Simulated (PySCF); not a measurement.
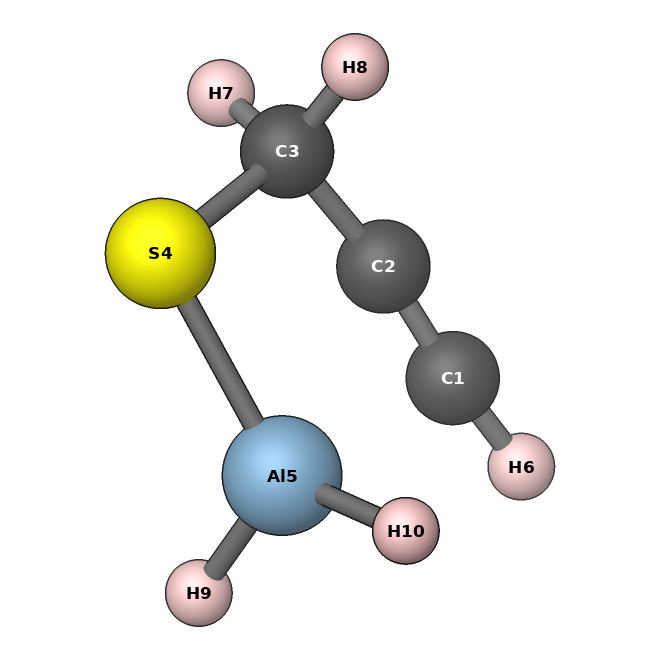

The geometry was computed by an optimisation with PBE0-D3(BJ)/def2-SVP. No frequency run is at hand to confirm it as a minimum. Level of theory: delta-SCF UKS B3LYP, pcX-2 on the ionised atom, pcseg-1 elsewhere, spin-free X2C (PySCF 2.14.0).

Give the core-electron binding energies (to vacuum; p and d levels without spin–orbit splitting) of C1 1s, C2 1s, C3 1s, S4 1s, S4 2p, Al5 1s, Al5 2p.

```json
{"atom": "C1", "level": "1s", "binding energy (eV)": "291.8"}
{"atom": "C2", "level": "1s", "binding energy (eV)": "292.5"}
{"atom": "C3", "level": "1s", "binding energy (eV)": "292.6"}
{"atom": "S4", "level": "1s", "binding energy (eV)": "2474.1"}
{"atom": "S4", "level": "2p", "binding energy (eV)": "168.6"}
{"atom": "Al5", "level": "1s", "binding energy (eV)": "1565.7"}
{"atom": "Al5", "level": "2p", "binding energy (eV)": "80.5"}
```

Run time: the PySCF run behind this (10 atoms in its input) needed 44 s of wall time on one thread of Arm Neoverse V1, with a peak memory of 0.53 GiB. The host was shared, so the time is rough.
